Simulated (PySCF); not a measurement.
**Run report: Al$_{2}$NH$_{3}$Cl$_{2}$O$_{2}$, geometry relaxation**

- system: Al$_{2}$NH$_{3}$Cl$_{2}$O$_{2}$
- method: PBE0-D3(BJ)/def2-SVP geometry optimisation, gas phase (PySCF 2.14.0)

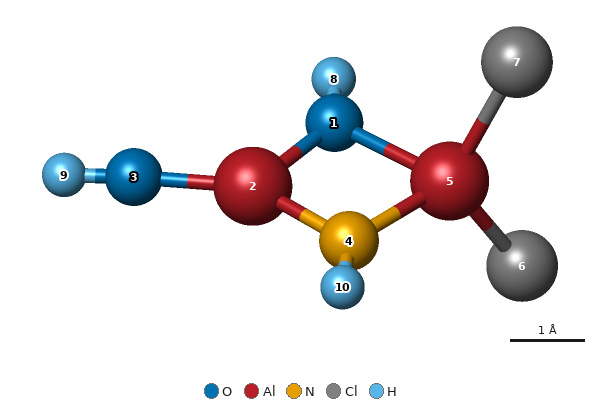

*The structure as given in the input (ball-and-stick view, seen at a tilt; atoms are numbered from 1 in the order of the input). Sticks mark near contacts.*

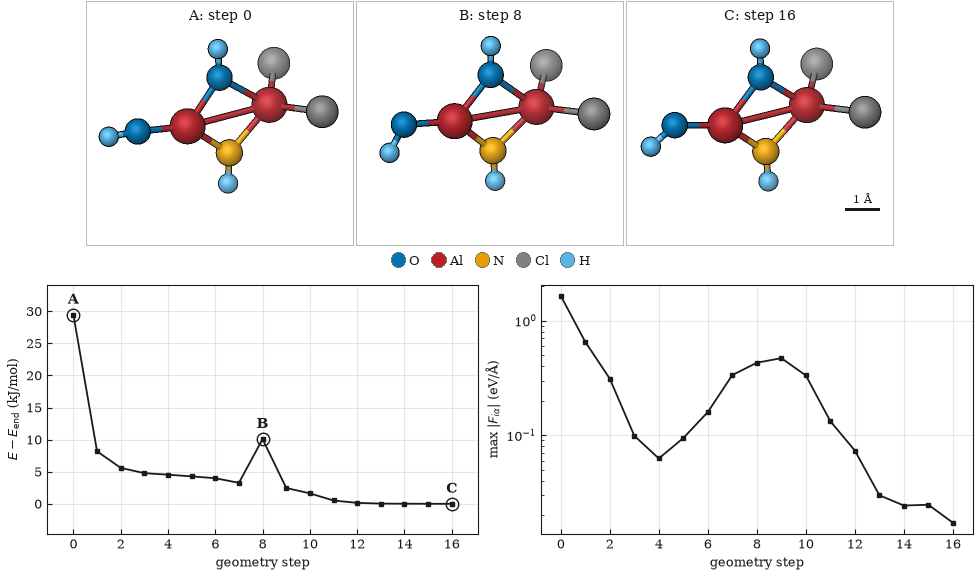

*Frames of the relaxation (ball-and-stick view, seen at a tilt) above the curves, on which the letters mark them (steps are counted from 0).*

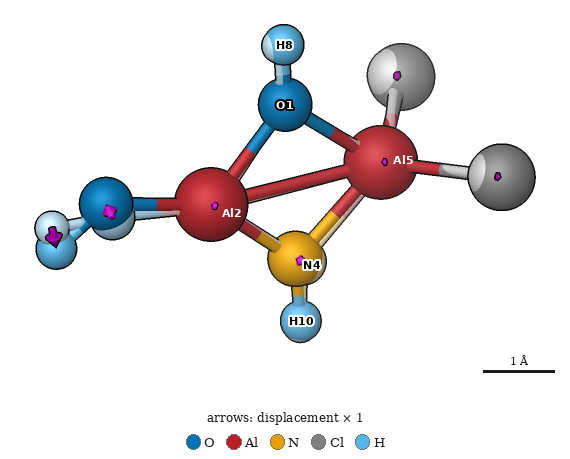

*Start (faint) and end (solid) with the displacements as pink arrows, at true length (ball-and-stick view, seen at a tilt). The two geometries are laid on each other by the best rigid fit.*

The largest move after the best rigid fit is that of H9, 0.35 Å. By element the largest moves are H 0.35 Å, O 0.25 Å, N 0.13 Å, Cl 0.11 Å, Al 0.09 Å. Among the contacts that change: O1–Al5 2.031 → 1.930 Å, Al5–Cl6 2.037 → 2.120 Å, Al2–O3 1.628 → 1.677 Å, O1–Al2 1.744 → 1.785 Å. Among the angles that change: Al2–O3–H9 175.5° → 132.9°, Al5–N4–H10 137.9° → 128.8°, Al2–N4–H10 128.0° → 135.3°. Over 16 geometry steps the energy falls by 29.5 kJ/mol. Largest force component: 1.6 eV/Å at the start, 0.017 eV/Å at the end. (Atoms are counted from 1 in the order of the input.)

The input and output of the run follow.

Input file
```
{"job": {"xc": "PBE0", "basis": "def2-SVP", "d3": "d3bj", "grid": 2, "kind": "geom"}, "charge": 0, "multiplicity": 1}
O     -1.033669    -0.224902    -0.548873
Al     0.084716    -0.833626     0.642392
O     -0.203666    -2.229035     1.430484
N      1.212305     0.529583     0.448484
Al     0.179397     1.376324    -0.845070
Cl     0.783909     1.199828    -2.781853
Cl    -0.929374     2.975203    -0.243008
H     -1.867044    -0.454390    -0.960035
H     -0.309089    -3.026570     1.926538
H      2.082515     0.687585     0.930941
```

The first line tells a small driver script what to run in PySCF; the rest is the geometry in Å.

Command:
```bash
OMP_NUM_THREADS=1 python <driver script> task.json out
```

Log
```
step   0  E = -1611.27047154  max force = 0.032033
step   1  E = -1611.27857603  max force = 0.012691
step   2  E = -1611.27955827  max force = 0.006057
step   3  E = -1611.27987141  max force = 0.001922
step   4  E = -1611.27996275  max force = 0.001217
step   5  E = -1611.28006280  max force = 0.001835
step   6  E = -1611.28017322  max force = 0.003096
step   7  E = -1611.28044471  max force = 0.006519
step   8  E = -1611.27784893  max force = 0.008346
step   9  E = -1611.28075315  max force = 0.009149
step  10  E = -1611.28107092  max force = 0.006467
step  11  E = -1611.28149428  max force = 0.002575
step  12  E = -1611.28163580  max force = 0.001427
step  13  E = -1611.28167778  max force = 0.000581
step  14  E = -1611.28168579  max force = 0.000472
step  15  E = -1611.28168909  max force = 0.000481
step  16  E = -1611.28169242  max force = 0.000335
optimisation converged
```

Trajectory as extended XYZ (Å, eV, eV/Å), 17 frames, from step=0 to step=16
```
10
Properties=species:S:1:pos:R:3:forces:R:3 step=0 energy=-43844.90278
O    -1.0337   -0.2249   -0.5489    0.1831   0.7225  -0.3665
Al    0.0847   -0.8336    0.6424    0.9770   0.7816   0.1103
O    -0.2037   -2.2290    1.4305   -0.1612  -0.6041   0.3147
N     1.2123    0.5296    0.4485   -1.2223  -0.7632  -0.2966
Al    0.1794    1.3763   -0.8451    0.5578  -1.6472   1.5299
Cl    0.7839    1.1998   -2.7818    0.3975   0.0326  -1.5456
Cl   -0.9294    2.9752   -0.2430   -0.8475   1.3114   0.2854
H    -1.8670   -0.4544   -0.9600   -0.0059   0.0012  -0.0030
H    -0.3091   -3.0266    1.9265    0.0328  -0.0678   0.0715
H     2.0825    0.6876    0.9309    0.0887   0.2330  -0.1002
10
Properties=species:S:1:pos:R:3:forces:R:3 step=1 energy=-43845.12332
O    -0.9563   -0.1993   -0.5111   -0.6526  -0.6234  -0.0084
Al    0.1653   -0.8729    0.7311   -0.0559   0.1912  -0.1758
O    -0.1464   -2.2846    1.5219   -0.0331   0.1152  -0.1030
N     1.1680    0.5175    0.4234    0.5530   0.0355   0.3364
Al    0.1065    1.2968   -0.8508    0.1667   0.3401  -0.1009
Cl    0.6866    1.2271   -2.8991   -0.0040   0.0236   0.0928
Cl   -1.0409    3.0186   -0.3431    0.0748  -0.0582  -0.0259
H    -1.7937   -0.4490   -0.9071   -0.0133  -0.0260   0.0119
H    -0.2407   -3.0805    2.0271    0.0428   0.0117   0.0213
H     2.0516    0.8273    0.8070   -0.0784  -0.0098  -0.0483
10
Properties=species:S:1:pos:R:3:forces:R:3 step=2 energy=-43845.15005
O    -1.0001   -0.2370   -0.5121    0.2688   0.0270   0.1604
Al    0.1717   -0.8479    0.7172   -0.1239   0.0218  -0.1102
O    -0.1534   -2.2586    1.4973   -0.0333  -0.0532   0.0192
N     1.2036    0.5284    0.4360   -0.3115  -0.1071  -0.1287
Al    0.1069    1.2917   -0.8425    0.1060   0.1275  -0.0172
Cl    0.7011    1.2281   -2.8838   -0.0176  -0.0017   0.0674
Cl   -1.0312    3.0158   -0.3351    0.0432  -0.0638  -0.0072
H    -1.8381   -0.5016   -0.8976    0.0525   0.0053   0.0358
H    -0.2473   -3.0545    2.0026    0.0580   0.0203   0.0255
H     2.0867    0.8365    0.8173   -0.0422   0.0239  -0.0451
10
Properties=species:S:1:pos:R:3:forces:R:3 step=3 energy=-43845.15857
O    -0.9940   -0.2318   -0.5122    0.0620  -0.0474   0.0727
Al    0.1632   -0.8564    0.7164   -0.0967   0.0366  -0.0989
O    -0.1510   -2.2662    1.5036   -0.0457  -0.0244  -0.0116
N     1.1863    0.5220    0.4288   -0.0440  -0.0449   0.0030
Al    0.1081    1.2970   -0.8457    0.0507   0.0839  -0.0211
Cl    0.7039    1.2360   -2.8846   -0.0120  -0.0001   0.0358
Cl   -1.0242    3.0212   -0.3347    0.0213  -0.0340  -0.0059
H    -1.8315   -0.4940   -0.8984    0.0018  -0.0080   0.0104
H    -0.2292   -3.0583    2.0172    0.0539   0.0108   0.0294
H     2.0682    0.8314    0.8090    0.0088   0.0275  -0.0139
10
Properties=species:S:1:pos:R:3:forces:R:3 step=4 energy=-43845.16105
O    -0.9964   -0.2320   -0.5137   -0.0116  -0.0369   0.0149
Al    0.1546   -0.8602    0.7115   -0.0364   0.0310  -0.0511
O    -0.1509   -2.2695    1.5041   -0.0626  -0.0202  -0.0276
N     1.1781    0.5175    0.4256    0.0430  -0.0158   0.0392
Al    0.1086    1.3003   -0.8469    0.0248   0.0347  -0.0046
Cl    0.7060    1.2425   -2.8832   -0.0072  -0.0024   0.0051
Cl   -1.0184    3.0241   -0.3324   -0.0013  -0.0080  -0.0009
H    -1.8341   -0.4940   -0.8993   -0.0106  -0.0065   0.0007
H    -0.2078   -3.0562    2.0287    0.0536   0.0095   0.0299
H     2.0601    0.8283    0.8049    0.0083   0.0146  -0.0056
10
Properties=species:S:1:pos:R:3:forces:R:3 step=5 energy=-43845.16378
O    -1.0040   -0.2333   -0.5177   -0.0619  -0.0015  -0.0448
Al    0.1410   -0.8646    0.7017    0.0618   0.0141   0.0321
O    -0.1529   -2.2737    1.5011   -0.0944  -0.0236  -0.0492
N     1.1698    0.5104    0.4233    0.0761   0.0176   0.0349
Al    0.1095    1.3044   -0.8470   -0.0020  -0.0306   0.0230
Cl    0.7063    1.2514   -2.8810    0.0006  -0.0053  -0.0305
Cl   -1.0121    3.0268   -0.3269   -0.0265   0.0230   0.0064
H    -1.8423   -0.4945   -0.9022   -0.0136   0.0016  -0.0073
H    -0.1671   -3.0483    2.0465    0.0553   0.0094   0.0308
H     2.0519    0.8224    0.8016    0.0045  -0.0047   0.0047
10
Properties=species:S:1:pos:R:3:forces:R:3 step=6 energy=-43845.16678
O    -1.0147   -0.2343   -0.5235   -0.0741   0.0332  -0.0775
Al    0.1258   -0.8696    0.6896    0.1592   0.0035   0.1102
O    -0.1585   -2.2797    1.4938   -0.1356  -0.0388  -0.0688
N     1.1630    0.5016    0.4224    0.0593   0.0465   0.0011
Al    0.1101    1.3082   -0.8451   -0.0296  -0.0799   0.0396
Cl    0.7030    1.2600   -2.8787    0.0080  -0.0054  -0.0508
Cl   -1.0092    3.0279   -0.3181   -0.0383   0.0419   0.0110
H    -1.8540   -0.4931   -0.9076   -0.0091   0.0117  -0.0116
H    -0.1110   -3.0335    2.0664    0.0602   0.0100   0.0333
H     2.0454    0.8136    0.8002   -0.0001  -0.0228   0.0136
10
Properties=species:S:1:pos:R:3:forces:R:3 step=7 energy=-43845.17417
O    -1.0391   -0.2366   -0.5358   -0.0703   0.0882  -0.1119
Al    0.0943   -0.8828    0.6643    0.3352   0.0395   0.2104
O    -0.1780   -2.2982    1.4728   -0.2296  -0.1099  -0.0863
N     1.1497    0.4801    0.4219    0.0049   0.0921  -0.0676
Al    0.1100    1.3139   -0.8374   -0.0935  -0.1455   0.0425
Cl    0.6907    1.2756   -2.8728    0.0208  -0.0007  -0.0660
Cl   -1.0094    3.0265   -0.2939   -0.0408   0.0595   0.0154
H    -1.8811   -0.4874   -0.9201    0.0029   0.0304  -0.0167
H     0.0294   -2.9793    2.1006    0.0785  -0.0008   0.0525
H     2.0333    0.7892    0.7996   -0.0080  -0.0526   0.0276
10
Properties=species:S:1:pos:R:3:forces:R:3 step=8 energy=-43845.10353
O    -1.1129   -0.2690   -0.5496   -0.0828   0.3297  -0.2699
Al    0.0067   -0.9449    0.6085    0.4080   0.4122   0.0057
O    -0.2385   -2.3851    1.4270   -0.1181  -0.2392   0.0649
N     1.1120    0.3923    0.4340   -0.0781   0.1113  -0.1280
Al    0.1045    1.3034   -0.7928   -0.3442  -0.2648  -0.0437
Cl    0.6391    1.2942   -2.8378    0.0651   0.0172  -0.0705
Cl   -1.0230    2.9902   -0.1988   -0.0113   0.0851   0.0311
H    -1.9637   -0.4936   -0.9322    0.0444   0.0861  -0.0264
H     0.4753   -2.5788    2.0324    0.1325  -0.4292   0.3806
H     2.0003    0.6923    0.8086   -0.0154  -0.1084   0.0564
10
Properties=species:S:1:pos:R:3:forces:R:3 step=9 energy=-43845.18256
O    -1.0771   -0.2458   -0.5488   -0.0409   0.1718  -0.1450
Al    0.0492   -0.9097    0.6319    0.4705   0.1962   0.1940
O    -0.2163   -2.3395    1.4411   -0.2684  -0.2561  -0.0148
N     1.1310    0.4404    0.4254   -0.0714   0.1162  -0.1280
Al    0.1067    1.3137   -0.8184   -0.2001  -0.1975   0.0046
Cl    0.6670    1.2905   -2.8590    0.0370   0.0098  -0.0583
Cl   -1.0168    3.0145   -0.2492   -0.0207   0.0621   0.0176
H    -1.9233   -0.4817   -0.9342    0.0238   0.0549  -0.0191
H     0.2623   -2.8242    2.1073    0.0853  -0.0778   0.1093
H     2.0171    0.7427    0.8032   -0.0152  -0.0797   0.0397
10
Properties=species:S:1:pos:R:3:forces:R:3 step=10 energy=-43845.19121
O    -1.0640   -0.2386   -0.5455    0.0328   0.1008  -0.0484
Al    0.0697   -0.8991    0.6453    0.3325   0.0492   0.1999
O    -0.2114   -2.3316    1.4482   -0.2065  -0.1356  -0.0529
N     1.1411    0.4570    0.4242   -0.0943   0.0839  -0.1162
Al    0.1035    1.3130   -0.8246   -0.1427  -0.1361  -0.0024
Cl    0.6711    1.2836   -2.8660    0.0222   0.0108  -0.0225
Cl   -1.0232    3.0182   -0.2638    0.0001   0.0280   0.0066
H    -1.9089   -0.4757   -0.9328    0.0171   0.0348  -0.0094
H     0.1949   -2.8837    2.1110    0.0538   0.0203   0.0199
H     2.0270    0.7579    0.8032   -0.0149  -0.0562   0.0254
10
Properties=species:S:1:pos:R:3:forces:R:3 step=11 energy=-43845.20273
O    -1.0616   -0.2340   -0.5426    0.1324   0.0196   0.0738
Al    0.0824   -0.9001    0.6538    0.0870  -0.0894   0.1232
O    -0.2324   -2.3497    1.4403   -0.0336   0.0295  -0.0479
N     1.1462    0.4606    0.4238   -0.1274   0.0247  -0.0830
Al    0.0908    1.3068   -0.8223   -0.0908  -0.0329  -0.0492
Cl    0.6610    1.2778   -2.8679    0.0038   0.0186   0.0468
Cl   -1.0430    3.0128   -0.2596    0.0486  -0.0301  -0.0118
H    -1.9070   -0.4630   -0.9336    0.0117   0.0063   0.0077
H     0.2298   -2.8641    2.1025   -0.0210   0.0701  -0.0630
H     2.0337    0.7540    0.8049   -0.0106  -0.0164   0.0032
10
Properties=species:S:1:pos:R:3:forces:R:3 step=12 energy=-43845.20658
O    -1.0532   -0.2349   -0.5347    0.0674  -0.0160   0.0532
Al    0.0951   -0.8992    0.6631   -0.0084  -0.0734   0.0456
O    -0.2421   -2.3528    1.4353   -0.0011   0.0647  -0.0488
N     1.1469    0.4671    0.4207   -0.0510  -0.0005  -0.0150
Al    0.0812    1.3017   -0.8245   -0.0374   0.0185  -0.0529
Cl    0.6574    1.2761   -2.8690   -0.0046   0.0142   0.0474
Cl   -1.0499    3.0098   -0.2623    0.0417  -0.0313  -0.0129
H    -1.8988   -0.4640   -0.9250    0.0019  -0.0116   0.0136
H     0.2287   -2.8624    2.0944   -0.0094   0.0250  -0.0231
H     2.0346    0.7596    0.8013    0.0008   0.0103  -0.0072
10
Properties=species:S:1:pos:R:3:forces:R:3 step=13 energy=-43845.20772
O    -1.0470   -0.2394   -0.5276    0.0032  -0.0072   0.0023
Al    0.1043   -0.8971    0.6694   -0.0116  -0.0138   0.0029
O    -0.2443   -2.3495    1.4332   -0.0054   0.0197  -0.0197
N     1.1468    0.4740    0.4177    0.0050  -0.0152   0.0257
Al    0.0754    1.2986   -0.8284   -0.0051   0.0213  -0.0299
Cl    0.6557    1.2766   -2.8700   -0.0047   0.0046   0.0196
Cl   -1.0501    3.0085   -0.2677    0.0147  -0.0108  -0.0057
H    -1.8929   -0.4736   -0.9140   -0.0047  -0.0173   0.0127
H     0.2177   -2.8677    2.0908    0.0046   0.0009   0.0029
H     2.0343    0.7705    0.7959    0.0039   0.0177  -0.0107
10
Properties=species:S:1:pos:R:3:forces:R:3 step=14 energy=-43845.20794
O    -1.0470   -0.2435   -0.5249   -0.0067   0.0130  -0.0190
Al    0.1065   -0.8965    0.6708    0.0019   0.0139  -0.0059
O    -0.2437   -2.3485    1.4330    0.0010  -0.0069   0.0028
N     1.1463    0.4763    0.4166    0.0082  -0.0172   0.0243
Al    0.0726    1.2973   -0.8304   -0.0029   0.0036  -0.0104
Cl    0.6528    1.2767   -2.8708   -0.0016  -0.0005   0.0022
Cl   -1.0503    3.0075   -0.2700    0.0008   0.0012  -0.0007
H    -1.8932   -0.4822   -0.9078   -0.0035  -0.0133   0.0101
H     0.2225   -2.8630    2.0906    0.0013  -0.0063   0.0058
H     2.0335    0.7770    0.7921    0.0015   0.0126  -0.0092
10
Properties=species:S:1:pos:R:3:forces:R:3 step=15 energy=-43845.20803
O    -1.0462   -0.2468   -0.5225   -0.0091   0.0191  -0.0247
Al    0.1100   -0.8943    0.6728    0.0101   0.0152  -0.0009
O    -0.2394   -2.3458    1.4354   -0.0007  -0.0155   0.0078
N     1.1464    0.4802    0.4154    0.0040  -0.0117   0.0136
Al    0.0698    1.2962   -0.8332    0.0015  -0.0067   0.0058
Cl    0.6493    1.2744   -2.8730    0.0005  -0.0037  -0.0086
Cl   -1.0523    3.0068   -0.2747   -0.0073   0.0069   0.0020
H    -1.8927   -0.4909   -0.9015   -0.0016  -0.0080   0.0072
H     0.2216   -2.8648    2.0929    0.0032  -0.0021   0.0042
H     2.0334    0.7860    0.7876   -0.0006   0.0065  -0.0065
10
Properties=species:S:1:pos:R:3:forces:R:3 step=16 energy=-43845.20812
O    -1.0468   -0.2505   -0.5204   -0.0022   0.0164  -0.0172
Al    0.1133   -0.8924    0.6747    0.0081   0.0065   0.0037
O    -0.2331   -2.3442    1.4391    0.0055  -0.0095   0.0079
N     1.1458    0.4840    0.4139   -0.0045  -0.0012  -0.0019
Al    0.0654    1.2946   -0.8362    0.0014  -0.0126   0.0152
Cl    0.6430    1.2698   -2.8761    0.0018  -0.0044  -0.0121
Cl   -1.0576    3.0051   -0.2796   -0.0088   0.0067   0.0024
H    -1.8937   -0.5007   -0.8946    0.0003  -0.0012   0.0032
H     0.2310   -2.8606    2.0967    0.0003   0.0003   0.0008
H     2.0325    0.7959    0.7817   -0.0018  -0.0011  -0.0019
```

Key numbers

- outcome: converged
- total energy: −1611.281692 hartree
- dipole moment: 6.62 D
- point group: Cs
- hardware: 1 CPU thread, shared host
- wall time: 2.4 min
- peak memory: 0.7 GiB

Hardware used: one thread of Arm Neoverse V2. The machine was shared with other jobs.
